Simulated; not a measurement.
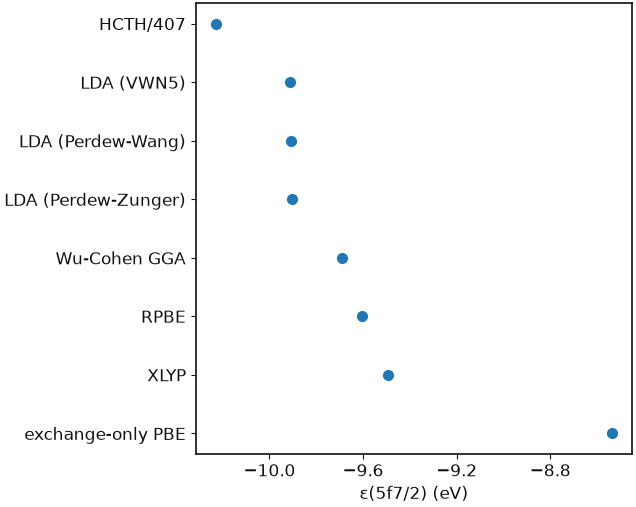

The californium ion Cf⁺; electrons: [Rn] 5f10 7s1 (5f5/2: 6, 5f7/2: 4). All runs are Dirac and spherical, computed with the in-house radial solver. The plot shows the eigenvalue (eV) of the 5f7/2 orbital by 8 methods.

How much do the methods differ, and in which order?

The deepest is HCTH/407 (−10.2) and the shallowest exchange-only PBE (−8.53), a spread of 1.70 eV. In order (eV): HCTH/407 (−10.2), LDA (VWN5) (−9.91), LDA (Perdew-Wang) (−9.91), LDA (Perdew-Zunger) (−9.90), Wu-Cohen GGA (−9.69), RPBE (−9.60), XLYP (−9.49), exchange-only PBE (−8.53).

Cost: 8 timed runs behind this took 0.25 to 0.28 s of wall time each (median 0.28 s), on one thread (processor not recorded).
